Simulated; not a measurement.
# Nudged elastic band of WH3BrCl4O

- system: WH3BrCl4O
- method: RHF/def2-SVP

It belongs to a series of runs on one base structure; here: band between the two ends. Figures and captions count atoms from 1; the log counts them from 0 in places.

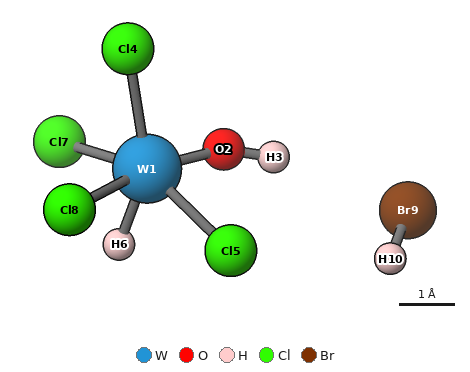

*The structure as given in the input (ball-and-stick view, seen at a tilt; atoms are numbered from 1 in the order of the input). Sticks mark near contacts.*

Bond lengths as drawn: Br–H 1.41 Å, Cl–W 2.31 to 2.36 Å, H–O 0.95 Å, H–W 1.66 Å and O–W 1.80 Å.

Input file
```yaml
crystal:
  periodic: [false, false, false]
  atoms:
    - { symbol: W, position_ang: [0.034529, -0.40246, -0.346767] }
    - { symbol: O, position_ang: [0.689215, -0.268193, 1.325787] }
    - { symbol: H, position_ang: [0.973813, 0.268871, 2.061027] }
    - { symbol: Cl, position_ang: [1.818149, -1.608422, -1.259425] }
    - { symbol: Cl, position_ang: [-0.020616, 1.948606, -0.193811] }
    - { symbol: H, position_ang: [-1.570164, -0.23663, 0.032165] }
    - { symbol: Cl, position_ang: [-0.951134, -2.498313, 0.038596] }
    - { symbol: Cl, position_ang: [-0.751482, -0.026314, -2.485349] }
    - { symbol: Br, position_ang: [1.425448, 2.302138, 3.693139] }
    - { symbol: H, position_ang: [0.906443, 3.149619, 2.693437] }
basis:
  gaussian: { orbitals: def2-SVP }
hamiltonian:
  xc: hf
neb:
  order_check: false
  images: 5
  f_tol: 0.05
  max_iterations: 50
  spring: 0.5
  final_atoms:
    - { symbol: W, position_ang: [0.05242588, -0.65756158, -0.34102927] }
    - { symbol: O, position_ang: [0.27310943, -0.53578964, 1.88504174] }
    - { symbol: H, position_ang: [-0.11491391, -1.22462609, 2.41267882] }
    - { symbol: Cl, position_ang: [2.39115393, -0.51844752, -0.19298624] }
    - { symbol: Cl, position_ang: [-0.28576772, 4.21860454, 1.46382169] }
    - { symbol: H, position_ang: [-0.87341107, 0.6587222, 0.12940206] }
    - { symbol: Cl, position_ang: [-0.7313012, -2.78771514, 0.24747853] }
    - { symbol: Cl, position_ang: [-0.66550174, -0.06163209, -2.43589608] }
    - { symbol: Br, position_ang: [1.38644042, 3.8398287, 0.14726429] }
    - { symbol: H, position_ang: [1.12196697, -0.3024814, 2.24302346] }
  initial_path:
    images:
      - { positions_ang: [[0.034529, -0.40246, -0.346767], [0.689215, -0.268193, 1.325787], [0.973813, 0.268871, 2.061027], [1.818149, -1.608422, -1.259425], [-0.020616, 1.948606, -0.193811], [-1.570164, -0.23663, 0.032165], [-0.951134, -2.498313, 0.038596], [-0.751482, -0.026314, -2.485349], [1.425448, 2.302138, 3.693139], [0.906443, 3.149619, 2.693437]] }
      - { positions_ang: [[-0.00671981, -0.26409926, -0.21648625], [0.54313424, -0.17896411, 1.6534006], [0.44652043, 0.09568629, 2.29972252], [1.9696446, -1.09695035, -0.94336134], [-0.01424862, 2.09940813, -0.11429182], [-1.64309639, -0.13276457, 0.12136966], [-0.693063, -2.45746465, 0.04019865], [-0.64907568, -0.00876798, -2.43002136], [1.61070285, 2.16894061, 2.68181713], [0.99040238, 2.40387788, 2.46645123]] }
      - { positions_ang: [[-0.04796862, -0.12573852, -0.08620551], [0.39705347, -0.08973521, 1.9810142], [-0.08077214, -0.07749842, 2.53841803], [2.1211402, -0.58547869, -0.62729768], [-0.00788123, 2.25021026, -0.03477265], [-1.71602879, -0.02889914, 0.21057432], [-0.43499201, -2.4166163, 0.0418013], [-0.54666936, 0.00877804, -2.37469372], [1.7959577, 2.03574322, 1.67049525], [1.07436177, 1.65813677, 2.23946547]] }
      - { positions_ang: [[-0.08921743, 0.01262222, 0.04407524], [0.25097271, -0.00050632, 2.3086278], [-0.60806471, -0.25068313, 2.77711355], [2.2726358, -0.07400704, -0.31123403], [-0.00151385, 2.4010124, 0.04474653], [-1.78896118, 0.07496629, 0.29977897], [-0.17692101, -2.37576796, 0.04340394], [-0.44426304, 0.02632406, -2.31936608], [1.98121255, 1.90254582, 0.65917338], [1.15832115, 0.91239565, 2.0124797]] }
      - { positions_ang: [[-0.04200299, -0.21077238, -0.08429293], [0.25835162, -0.17893409, 2.16743245], [-0.44368111, -0.57533078, 2.65563531], [2.31214185, -0.22215386, -0.2718181], [-0.09626514, 3.00687645, 0.51777158], [-1.48377781, 0.26955159, 0.24298667], [-0.36171441, -2.51308368, 0.1114288], [-0.51800927, -0.00299466, -2.35820942], [1.78295517, 2.54830678, 0.48853701], [1.14620309, 0.50743663, 2.08932762]] }
      - { positions_ang: [[0.00521145, -0.43416698, -0.2126611], [0.26573052, -0.35736186, 2.02623709], [-0.27929751, -0.89997843, 2.53415707], [2.35164789, -0.37030069, -0.23240217], [-0.19101643, 3.61274049, 0.99079664], [-1.17859444, 0.4641369, 0.18619436], [-0.5465078, -2.65039941, 0.17945366], [-0.5917555, -0.03231337, -2.39705275], [1.5846978, 3.19406774, 0.31790065], [1.13408503, 0.10247762, 2.16617554]] }
      - { positions_ang: [[0.05242588, -0.65756158, -0.34102927], [0.27310943, -0.53578964, 1.88504174], [-0.11491391, -1.22462609, 2.41267882], [2.39115393, -0.51844752, -0.19298624], [-0.28576772, 4.21860454, 1.46382169], [-0.87341107, 0.6587222, 0.12940206], [-0.7313012, -2.78771514, 0.24747853], [-0.66550174, -0.06163209, -2.43589608], [1.38644042, 3.8398287, 0.14726429], [1.12196697, -0.3024814, 2.24302346]] }
```

Machine: 4 threads of Arm Neoverse N1, 98 GiB of memory available, shared host.

Run as:
```bash
dft run input.yaml --threads 4 --pin off --max-ram 5120MiB --backend cpu --events-out ev --progress --plain --runs-dir out
```

Output
```
Engine: dft, aarch64-unknown-linux-gnu
Functional definition: HF
  exchange = exact_x
  correlation = 0
1673 factors; integrals over basis functions are off by at most 2.0e-4 eV
mean field evaluation 1: about -123871.9912 eV, gradient 6.1e1 eV
mean field evaluation 2: about -123872.2828 eV, gradient 6.1e1 eV
mean field evaluation 4: about -123881.2697 eV, gradient 4.6e0 eV
mean field evaluation 8: about -123881.4028 eV, gradient 9.9e-1 eV
mean field evaluation 16: about -123868.5398 eV, gradient 4.3e1 eV
mean field -123881.40954439 eV, -4552.5578309210 hartree, gradient 2.1e-5 eV, S^2 0.000000; 0 other end points of the search recorded, 0 dependent functions left out
the calculation of the forces begins
reference -123881.40954439 eV, -4552.5578309210 hartree; 64, 64 occupied and 101, 101 virtual orbitals, 1673 factors
1665 factors; integrals over basis functions are off by at most 8.7e-4 eV
mean field evaluation 32: about -123880.5136 eV, gradient 2.6e-1 eV
mean field evaluation 64: about -123880.1050 eV, gradient 1.1e0 eV
mean field evaluation 96: about -123861.3456 eV, gradient 3.1e1 eV
mean field evaluation 128: about -123879.5105 eV, gradient 4.8e-2 eV
mean field evaluation 160: about -123872.4250 eV, gradient 2.0e0 eV
mean field evaluation 192: about -123865.5037 eV, gradient 7.1e0 eV
mean field evaluation 224: about -123874.6629 eV, gradient 4.6e1 eV
mean field -123880.51442752 eV, -4552.5249359828 hartree, gradient 2.2e-5 eV, S^2 0.000000; 1 other end points of the search recorded, 0 dependent functions left out
[... from here on the field's lines of each further geometry are left out, up to the last ...]
NEB iter   1: max|band force component| = 1.588e2 eV/Å  barrier→ = 36.1654 eV  barrier← = 35.2702 eV  Δτ_max = 0.2000 Å  (1676 SCF iters)
NEB iter   2: max|band force component| = 6.525e1 eV/Å  barrier→ = 12.7004 eV  barrier← = 11.8053 eV  Δτ_max = 0.2000 Å  (375 SCF iters)
NEB iter   3: max|band force component| = 3.297e1 eV/Å  barrier→ = 5.9186 eV  barrier← = 5.0235 eV  Δτ_max = 0.2000 Å  (351 SCF iters)
NEB iter   4: max|band force component| = 1.267e1 eV/Å  barrier→ = 2.8866 eV  barrier← = 1.9914 eV  Δτ_max = 0.2000 Å  (348 SCF iters)
NEB iter   5: max|band force component| = 5.239e0 eV/Å  barrier→ = 2.6763 eV  barrier← = 1.7812 eV  Δτ_max = 0.2000 Å  (365 SCF iters)
NEB iter   6: max|band force component| = 1.681e0 eV/Å  barrier→ = 2.4659 eV  barrier← = 1.5708 eV  Δτ_max = 0.1963 Å  (358 SCF iters)
NEB iter   7: max|band force component| = 2.052e0 eV/Å  barrier→ = 2.8655 eV  barrier← = 1.9703 eV  Δτ_max = 0.1003 Å  (349 SCF iters)
NEB iter   8: max|band force component| = 9.669e-1 eV/Å  barrier→ = 2.6658 eV  barrier← = 1.7707 eV  Δτ_max = 0.2000 Å  (347 SCF iters)
NEB iter   9: max|band force component| = 8.626e-1 eV/Å  barrier→ = 2.3640 eV  barrier← = 1.4689 eV  Δτ_max = 0.1975 Å  (342 SCF iters)
NEB iter  10: max|band force component| = 6.927e-1 eV/Å  barrier→ = 2.1615 eV  barrier← = 1.2664 eV  Δτ_max = 0.1989 Å  (348 SCF iters)
NEB iter  11: max|band force component| = 7.028e-1 eV/Å  barrier→ = 1.8332 eV  barrier← = 0.9381 eV  Δτ_max = 0.2000 Å  (337 SCF iters)
NEB iter  12: max|band force component| = 1.843e0 eV/Å  barrier→ = 1.6457 eV  barrier← = 0.7505 eV  Δτ_max = 0.1002 Å  (343 SCF iters)
NEB iter  13: max|band force component| = 1.264e0 eV/Å  barrier→ = 1.4772 eV  barrier← = 0.5821 eV  Δτ_max = 0.0993 Å  (349 SCF iters)
NEB iter  14: max|band force component| = 3.438e-1 eV/Å  barrier→ = 1.3360 eV  barrier← = 0.4409 eV  CI = image 3  Δτ_max = 0.2000 Å  (346 SCF iters)
NEB iter  15: max|band force component| = 6.191e-1 eV/Å  barrier→ = 1.2158 eV  barrier← = 0.3207 eV  CI = image 4  Δτ_max = 0.0999 Å  (342 SCF iters)
NEB iter  16: max|band force component| = 3.557e-1 eV/Å  barrier→ = 1.2528 eV  barrier← = 0.3576 eV  CI = image 4  Δτ_max = 0.0999 Å  (335 SCF iters)
NEB iter  17: max|band force component| = 2.622e-1 eV/Å  barrier→ = 1.2923 eV  barrier← = 0.3972 eV  CI = image 4  Δτ_max = 0.1000 Å  (332 SCF iters)
NEB iter  18: max|band force component| = 2.794e-1 eV/Å  barrier→ = 1.3260 eV  barrier← = 0.4309 eV  CI = image 4  Δτ_max = 0.0501 Å  (340 SCF iters)
NEB iter  19: max|band force component| = 2.780e-1 eV/Å  barrier→ = 1.3380 eV  barrier← = 0.4429 eV  CI = image 4  Δτ_max = 0.0504 Å  (345 SCF iters)
NEB iter  20: max|band force component| = 2.578e-1 eV/Å  barrier→ = 1.3450 eV  barrier← = 0.4499 eV  CI = image 4  Δτ_max = 0.0501 Å  (357 SCF iters)
NEB iter  21: max|band force component| = 1.829e-1 eV/Å  barrier→ = 1.3448 eV  barrier← = 0.4497 eV  CI = image 4  Δτ_max = 0.1009 Å  (346 SCF iters)
NEB iter  22: max|band force component| = 1.951e-1 eV/Å  barrier→ = 1.3386 eV  barrier← = 0.4434 eV  CI = image 4  Δτ_max = 0.0501 Å  (340 SCF iters)
NEB iter  23: max|band force component| = 1.897e-1 eV/Å  barrier→ = 1.3401 eV  barrier← = 0.4450 eV  CI = image 4  Δτ_max = 0.0501 Å  (337 SCF iters)
NEB iter  24: max|band force component| = 1.883e-1 eV/Å  barrier→ = 1.3390 eV  barrier← = 0.4439 eV  CI = image 4  Δτ_max = 0.0501 Å  (355 SCF iters)
NEB iter  25: max|band force component| = 2.117e-1 eV/Å  barrier→ = 1.3373 eV  barrier← = 0.4422 eV  CI = image 4  Δτ_max = 0.0250 Å  (349 SCF iters)
NEB iter  26: max|band force component| = 2.022e-1 eV/Å  barrier→ = 1.3360 eV  barrier← = 0.4409 eV  CI = image 4  Δτ_max = 0.0250 Å  (354 SCF iters)
NEB iter  27: max|band force component| = 1.542e-1 eV/Å  barrier→ = 1.3348 eV  barrier← = 0.4397 eV  CI = image 4  Δτ_max = 0.0252 Å  (358 SCF iters)
NEB iter  28: max|band force component| = 1.392e-1 eV/Å  barrier→ = 1.3337 eV  barrier← = 0.4386 eV  CI = image 4  Δτ_max = 0.0251 Å  (356 SCF iters)
NEB iter  29: max|band force component| = 7.626e-2 eV/Å  barrier→ = 1.3328 eV  barrier← = 0.4377 eV  CI = image 4  Δτ_max = 0.0250 Å  (348 SCF iters)
NEB iter  30: max|band force component| = 9.929e-2 eV/Å  barrier→ = 1.3322 eV  barrier← = 0.4371 eV  CI = image 4  Δτ_max = 0.0125 Å  (353 SCF iters)
NEB iter  31: max|band force component| = 5.476e-2 eV/Å  barrier→ = 1.3319 eV  barrier← = 0.4368 eV  CI = image 4  Δτ_max = 0.0125 Å  (364 SCF iters)
the calculation of the forces begins
reference -123880.51699770 eV, -4552.5250304353 hartree; 64, 64 occupied and 101, 101 virtual orbitals, 1674 factors
1673 factors; integrals over basis functions are off by at most 1.0e-3 eV
mean field evaluation 3072: about -123877.1396 eV, gradient 2.6e1 eV
mean field evaluation 3104: about -123879.9797 eV, gradient 7.1e-1 eV
mean field evaluation 3136: about -123874.2857 eV, gradient 3.9e1 eV
mean field evaluation 3168: about -123878.8158 eV, gradient 8.0e-1 eV
mean field evaluation 3200: about -123874.4910 eV, gradient 9.9e0 eV
mean field evaluation 3232: about -123863.7799 eV, gradient 2.6e1 eV
mean field -123880.07790252 eV, -4552.5088939849 hartree, gradient 1.3e-5 eV, S^2 0.000000; 2 other end points of the search recorded, 0 dependent functions left out
the calculation of the forces begins
reference -123880.07790252 eV, -4552.5088939849 hartree; 64, 64 occupied and 101, 101 virtual orbitals, 1673 factors
NEB iter  32: max|band force component| = 3.372e-2 eV/Å  barrier→ = 1.3316 eV  barrier← = 0.4365 eV  CI = image 4  Δτ_max = 0.0000 Å  (1413 SCF iters)
```

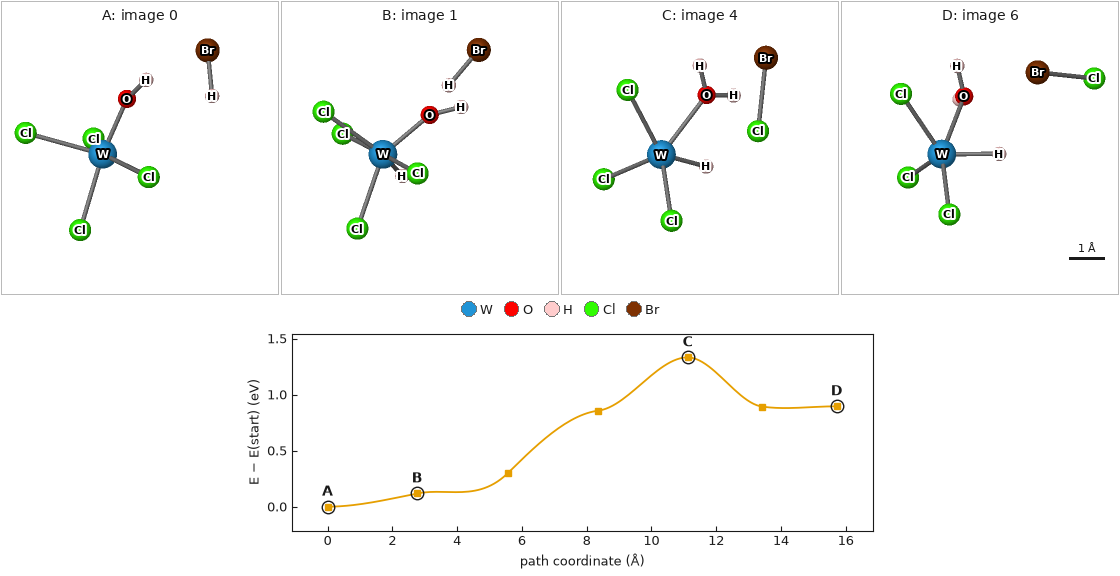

*Images of the last band (counted from 0; ball-and-stick, seen at a tilt) above the energy along the path; the line is a cubic interpolation that uses the forces.*

The highest image is number 4, 1.332 eV above the start and 0.437 eV above the end (the climbing image); the end lies 0.895 eV above the start. The path is 15.73 Å long. The band converged in 32 iterations.

```
Total energy: -123880.07790252 eV, -4552.5088939849 hartree
Atom 0 at    -0.112776    -0.797103    -0.177511 Å, force    -0.000387    -0.012954     0.008624 eV/Å
Atom 1 at     0.295041     0.085838     1.804864 Å, force     0.006890     0.008194     0.008663 eV/Å
Atom 2 at    -0.368330     0.341421     2.432735 Å, force     0.000280    -0.000573    -0.008812 eV/Å
Atom 3 at     2.276618    -0.693608     0.083068 Å, force     0.001133     0.000231    -0.001847 eV/Å
Atom 4 at     0.408421     3.231935    -0.106521 Å, force    -0.003087     0.002139     0.001578 eV/Å
Atom 5 at    -1.507703    -0.481502     0.707217 Å, force    -0.000696     0.000439    -0.001812 eV/Å
Atom 6 at    -0.495344    -3.024916    -0.613804 Å, force    -0.002966     0.004630     0.001631 eV/Å
Atom 7 at    -1.030193     0.078967    -2.086023 Å, force     0.001750     0.001737    -0.004516 eV/Å
Atom 8 at     1.905532     3.662584     1.393816 Å, force    -0.001186    -0.001779     0.003035 eV/Å
Atom 9 at     1.182934     0.225286     2.120958 Å, force    -0.001729    -0.002065    -0.006544 eV/Å
Dipole moment:     0.105043     0.826147     1.266493 e Å
this run last wrote the band of iteration 32 to [file]
```

The last band as extended XYZ (Å, eV, eV/Å)
```
10
Properties=species:S:1:pos:R:3:forces:R:3 image=0 energy=-123881.40954
W     0.0345   -0.4025   -0.3468    0.0040  -0.0134  -0.0033
O     0.6892   -0.2682    1.3258    0.0020   0.0207  -0.0085
H     0.9738    0.2689    2.0610    0.0033  -0.0118   0.0190
Cl    1.8181   -1.6084   -1.2594    0.0001   0.0056   0.0014
Cl   -0.0206    1.9486   -0.1938   -0.0003  -0.0099  -0.0032
H    -1.5702   -0.2366    0.0322   -0.0057  -0.0055   0.0038
Cl   -0.9511   -2.4983    0.0386   -0.0021   0.0113   0.0025
Cl   -0.7515   -0.0263   -2.4853   -0.0021   0.0037  -0.0113
Br    1.4254    2.3021    3.6931    0.0039  -0.0068   0.0079
H     0.9064    3.1496    2.6934   -0.0031   0.0062  -0.0084
10
Properties=species:S:1:pos:R:3:forces:R:3 image=1 energy=-123881.29168
W    -0.1170   -0.2500   -0.2249    0.0090   0.0114  -0.0057
O    -0.1148   -0.1304    1.5697    0.0175   0.0065  -0.0040
H    -0.3944    0.2581    2.3896    0.0147  -0.0112   0.0193
Cl    2.0575   -0.7435   -0.8130   -0.0127   0.0016  -0.0386
Cl    0.1276    2.1013   -0.2011   -0.0041   0.0023  -0.0101
H    -1.5850   -0.9327    0.0060   -0.0235   0.0153   0.0014
Cl   -0.2301   -2.6621   -0.3424   -0.0048  -0.0230   0.0330
Cl   -1.2114    0.0974   -2.2079    0.0194  -0.0060  -0.0217
Br    2.0430    2.3305    3.3851   -0.0102  -0.0202   0.0525
H     1.9789    2.5603    1.9975   -0.0055   0.0232  -0.0261
10
Properties=species:S:1:pos:R:3:forces:R:3 image=2 energy=-123881.10500
W     0.0148   -0.3363   -0.1306    0.0669   0.0986   0.0121
O    -0.1155    0.2669    1.6036    0.0025  -0.0342  -0.0208
H    -0.6111    0.0132    2.3702   -0.0395  -0.0720   0.0211
Cl    2.1160   -1.1790    0.3572    0.0264   0.0554  -0.0289
Cl    0.8116    1.7572   -0.8059   -0.0556  -0.3304  -0.1421
H    -1.3152   -1.0989    0.4699   -0.0017   0.1018  -0.0816
Cl   -0.1730   -2.2507   -1.4261    0.0204   0.0715   0.0450
Cl   -1.8865    0.4158   -1.3140   -0.1015  -0.0109   0.0196
Br    2.2754    3.0731    2.3512   -0.0317  -0.0673   0.1118
H     1.4376    1.9676    2.0832    0.1137   0.1875   0.0637
10
Properties=species:S:1:pos:R:3:forces:R:3 image=3 energy=-123880.55300
W    -0.2297   -1.0424   -0.0072   -0.0092  -0.0108   0.0014
O    -0.0425    0.5919    1.5471   -0.0252   0.0050  -0.0336
H    -0.5089    0.5515    2.3711    0.0058   0.0121   0.0076
Cl    1.8744   -1.5919    0.7789   -0.0124  -0.0432   0.0225
Cl    1.3279    3.3481   -0.4555    0.0171   0.0145  -0.0041
H    -1.3148   -1.5937    1.1430    0.0135  -0.0433   0.0164
Cl   -0.3206   -2.7870   -1.5681    0.0179   0.0068  -0.0352
Cl   -1.4243    0.4541   -1.2669   -0.0136   0.0076   0.0327
Br    2.4711    3.5529    1.3700    0.0095   0.0068  -0.0011
H     0.7216    1.1456    1.6466   -0.0034   0.0444  -0.0065
10
Properties=species:S:1:pos:R:3:forces:R:3 image=4 energy=-123880.07790
W    -0.1128   -0.7971   -0.1775   -0.0004  -0.0130   0.0086
O     0.2950    0.0858    1.8049    0.0069   0.0082   0.0087
H    -0.3683    0.3414    2.4327    0.0003  -0.0006  -0.0088
Cl    2.2766   -0.6936    0.0831    0.0011   0.0002  -0.0018
Cl    0.4084    3.2319   -0.1065   -0.0031   0.0021   0.0016
H    -1.5077   -0.4815    0.7072   -0.0007   0.0004  -0.0018
Cl   -0.4953   -3.0249   -0.6138   -0.0030   0.0046   0.0016
Cl   -1.0302    0.0790   -2.0860    0.0018   0.0017  -0.0045
Br    1.9055    3.6626    1.3938   -0.0012  -0.0018   0.0030
H     1.1829    0.2253    2.1210   -0.0017  -0.0021  -0.0065
10
Properties=species:S:1:pos:R:3:forces:R:3 image=5 energy=-123880.51700
W    -0.1140   -0.6476   -0.3282    0.0031   0.0043  -0.0013
O     0.1857   -0.3583    1.8757    0.0170  -0.0173   0.0231
H    -0.0824   -1.0411    2.4790    0.0121  -0.0256  -0.0110
Cl    2.1657   -0.0872   -0.2884   -0.0040   0.0161  -0.0114
Cl    0.2425    3.6615    0.0933    0.0037   0.0141   0.0048
H    -1.2929    0.4345    0.1690    0.0042   0.0328  -0.0170
Cl   -0.4334   -2.8705    0.3358   -0.0016   0.0056   0.0353
Cl   -1.0493   -0.2768   -2.3905    0.0007  -0.0142  -0.0111
Br    1.9217    3.7983    1.4480   -0.0019   0.0014  -0.0030
H     1.0106    0.0162    2.1652   -0.0333  -0.0172  -0.0083
10
Properties=species:S:1:pos:R:3:forces:R:3 image=6 energy=-123880.51443
W     0.0524   -0.6576   -0.3410    0.0139   0.0250  -0.0032
O     0.2731   -0.5358    1.8850   -0.0040  -0.0057   0.0145
H    -0.1149   -1.2246    2.4127    0.0056   0.0031  -0.0039
Cl    2.3912   -0.5184   -0.1930   -0.0070   0.0070   0.0010
Cl   -0.2858    4.2186    1.4638   -0.0057  -0.0031   0.0052
H    -0.8734    0.6587    0.1294    0.0029  -0.0101  -0.0041
Cl   -0.7313   -2.7877    0.2475   -0.0105  -0.0108   0.0026
Cl   -0.6655   -0.0616   -2.4359   -0.0047  -0.0065  -0.0054
Br    1.3864    3.8398    0.1473    0.0109   0.0003  -0.0042
H     1.1220   -0.3025    2.2430   -0.0014   0.0008  -0.0025
```

Key numbers

```tsv
quantity	value
outcome	converged
barrier, forward	1.332 eV
barrier, backward	0.436 eV
wall time	29 min (CPU time 1.9 h)
peak memory	0.76 GiB
```

Remarks

The order of the saddle point was not checked.
